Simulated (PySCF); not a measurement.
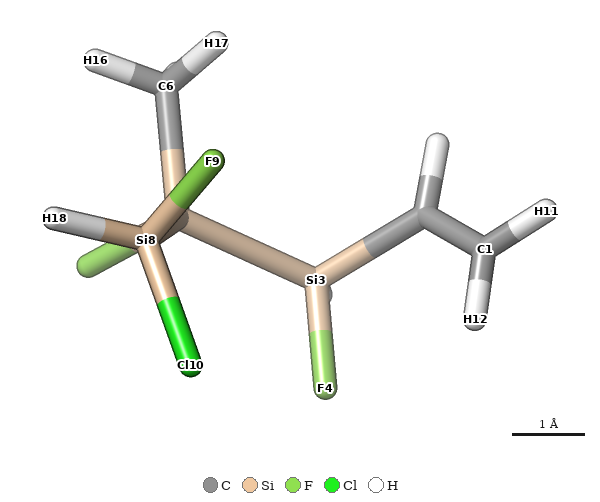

The structure as given in the input (stick view, seen at a tilt; atoms are numbered from 1 in the order of the input).

**NMR shielding calculation, with input and output: C3H8ClF3Si3**

- system: C3H8ClF3Si3
- method: GIAO PBE0/6-31G* NMR shielding, non-relativistic, gas phase (PySCF 2.14.0)

The geometry comes from this level: GFN2-xTB. Figures and captions count atoms from 1; the log counts them from 0 in places.

### Input
```
{"job": {"xc": "PBE0", "basis": "6-31G*", "kind": "nmr", "pop": false}, "charge": 0, "multiplicity": 1}
C      2.786478    -0.354820     1.254850
C      2.241298     0.319951     0.253215
Si     1.214334    -0.475317    -1.106908
F      1.408103    -2.075597    -0.945135
Si    -1.054966    -0.047963    -0.813710
C     -1.387112     1.828962    -0.796419
F     -1.817732    -0.545826    -2.171547
Si    -2.214200    -1.054619     0.924656
F     -1.796591    -0.152402     2.206207
Cl    -1.573921    -2.912043     1.361416
H      3.361741     0.119979     2.034831
H      2.682550    -1.424614     1.331416
H      2.374601     1.394258     0.221718
H      1.821995    -0.226933    -2.415970
H     -0.898714     2.330077    -1.627985
H     -2.451280     2.032461    -0.878671
H     -1.036476     2.291853     0.120511
H     -3.668865    -1.041089     1.035867
```

The first line tells a small driver script what to run in PySCF; the rest is the geometry in Å.

Hardware: 1 CPU thread, shared host.

Run as:
```bash
OMP_NUM_THREADS=1 python <driver script> task.json out
```

### The program's output
```
coarse grid: 17976 points
cycle   1  E = -1746.3920767129  dE =  9.102e-01  |g| = 1.020e+00  |ddm| = 3.884e+00
cycle   2  E = -1746.1417188303  dE =  2.504e-01  |g| = 1.594e+00  |ddm| = 2.468e+00
cycle   3  E = -1746.5911112922  dE = -4.494e-01  |g| = 1.172e-01  |ddm| = 1.581e+00
cycle   4  E = -1746.5939181844  dE = -2.807e-03  |g| = 4.665e-02  |ddm| = 1.541e-01
cycle   5  E = -1746.5944271100  dE = -5.089e-04  |g| = 1.639e-02  |ddm| = 5.220e-02
cycle   6  E = -1746.5944962002  dE = -6.909e-05  |g| = 2.907e-03  |ddm| = 1.638e-02
cycle   7  E = -1746.5944984411  dE = -2.241e-06  |g| = 7.382e-04  |ddm| = 3.702e-03
final grid: 158936 points
cycle   8  E = -1746.5252530782  dE = -2.045e-05  |g| = 7.403e-03  |ddm| = 1.815e-02
cycle   9  E = -1746.5252472282  dE =  5.850e-06  |g| = 8.860e-03  |ddm| = 1.529e-02
cycle  10  E = -1746.5252682659  dE = -2.104e-05  |g| = 6.605e-04  |ddm| = 8.571e-03
cycle  11  E = -1746.5252683489  dE = -8.302e-08  |g| = 1.765e-04  |ddm| = 7.910e-04
cycle  12  E = -1746.5252683546  dE = -5.611e-09  |g| = 5.084e-05  |ddm| = 1.852e-04
cycle  13  E = -1746.5252683551  dE = -5.834e-10  |g| = 2.191e-05  |ddm| = 6.487e-05
```

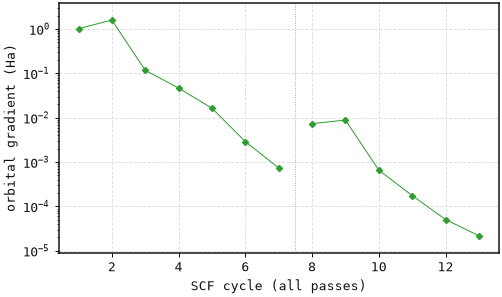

Convergence of the self-consistent field: orbital gradient against the SCF cycle. The dotted line marks the change from a coarse to the final integration grid. The first 7 cycles use a coarse grid, the final grid takes over at cycle 8, and the field converges after 13 cycles in all.

```
converged SCF energy = -1746.5252683551

GIAO shielding tensors (ppm)
atom      isotropic    diamagn.    paramagn.     s11        s22        s33       span
  0 C       63.533     256.372    -192.839    -51.379     56.694    185.284    236.662
  1 C       73.577     259.787    -186.210    -23.594     70.114    174.211    197.805
  2 Si     381.878     881.082    -499.203    324.655    356.222    464.757    140.103
  3 F      415.062     469.432     -54.370    382.506    424.331    438.349     55.843
  4 Si     359.316     878.137    -518.821    294.277    340.069    443.602    149.326
  5 C      194.675     253.508     -58.833    176.310    200.385    207.331     31.021
  6 F      418.942     464.332     -45.390    385.733    416.870    454.223     68.491
  7 Si     374.831     879.399    -504.568    350.554    367.633    406.305     55.751
  8 F      348.243     472.099    -123.856    282.420    333.224    429.084    146.664
  9 Cl     906.472    1149.241    -242.769    736.963    963.594   1018.861    281.898
 10 H       25.860      29.333      -3.473     22.671     25.885     29.024      6.353
 11 H       25.925      32.224      -6.299     22.122     25.399     30.255      8.133
 12 H       26.473      31.446      -4.973     24.745     26.300     28.374      3.629
 13 H       26.015      29.433      -3.418     22.697     24.540     30.809      8.112
 14 H       31.796      30.802       0.994     27.788     29.655     37.944     10.157
 15 H       31.792      29.598       2.194     27.679     29.459     38.237     10.558
 16 H       32.518      32.514       0.004     28.691     30.176     38.688      9.998
 17 H       26.015      27.601      -1.586     22.447     23.859     31.738      9.291
```

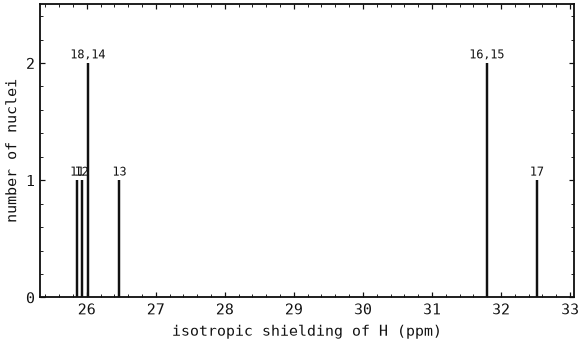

Isotropic shieldings of the hydrogen nuclei in this fixed geometry, labelled by atom number; shielding grows to the right, so chemical shift grows to the left. The least shielded is H11 (25.9 ppm), the most shielded H17 (32.5 ppm).

### Key numbers

```json
{"quantity": "outcome", "value": "converged"}
{"quantity": "total energy", "value": "−1746.525268 hartree"}
{"quantity": "HOMO", "value": "−7.69 eV"}
{"quantity": "LUMO", "value": "−1.42 eV"}
{"quantity": "dipole moment", "value": "3.09 D"}
{"quantity": "isotropic shielding, C", "value": "63.5 to 194.7 ppm"}
{"quantity": "isotropic shielding, Si", "value": "359.3 to 381.9 ppm"}
{"quantity": "isotropic shielding, F", "value": "348.2 to 418.9 ppm"}
{"quantity": "isotropic shielding, Cl", "value": "906.5 ppm"}
{"quantity": "isotropic shielding, H", "value": "25.9 to 32.5 ppm"}
{"quantity": "wall time", "value": "36 s"}
{"quantity": "peak memory", "value": "0.89 GiB"}
```

Hardware: one thread of Arm Neoverse V1. The machine was shared with other jobs.
